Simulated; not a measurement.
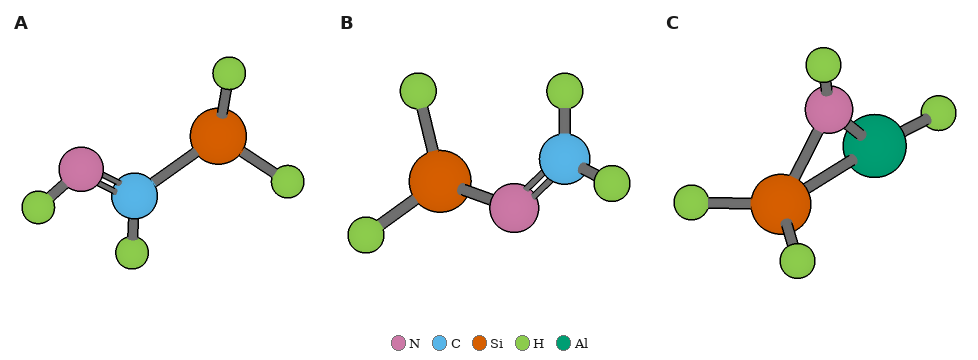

```sh
dft run in.yaml --threads 2 --pin off --events-out ev --progress --plain --max-ram 4352MiB
```

```yaml
crystal:
  periodic: [false, false, false]
  atoms:
    - {symbol: N, position_ang: [-1.520982, -0.139002, -0.122356]}
    - {symbol: C, position_ang: [-0.312795, -0.042750, -0.519123]}
    - {symbol: Si, position_ang: [1.006516, 0.525702, 0.666314]}
    - {symbol: H, position_ang: [-2.141355, -0.434504, -0.878705]}
    - {symbol: H, position_ang: [-0.015495, -0.238147, -1.560725]}
    - {symbol: H, position_ang: [0.635002, 0.341857, 2.089287]}
    - {symbol: H, position_ang: [2.349119, -0.013165, 0.325308]}
basis:
  gaussian: {orbitals: def2-TZVPP}
magnetization: {spin_polarized: true, initial_magnetization: 1}
hamiltonian: {xc: pbe0, dispersion: d4}
output: {orbitals: {seedname: orbitals}}
```

Which panel shows the molecule in this file?

Answer. A. The file holds CH4NSi, `[H]/N=C/[SiH2]`.

Cost: 3 timed runs behind this (inputs of 7 atoms) took 3.2 to 47 s of wall time each, on 2 threads of Arm Neoverse V2 or Intel Xeon Platinum 8259CL. The hosts were shared, and the program was a development build.
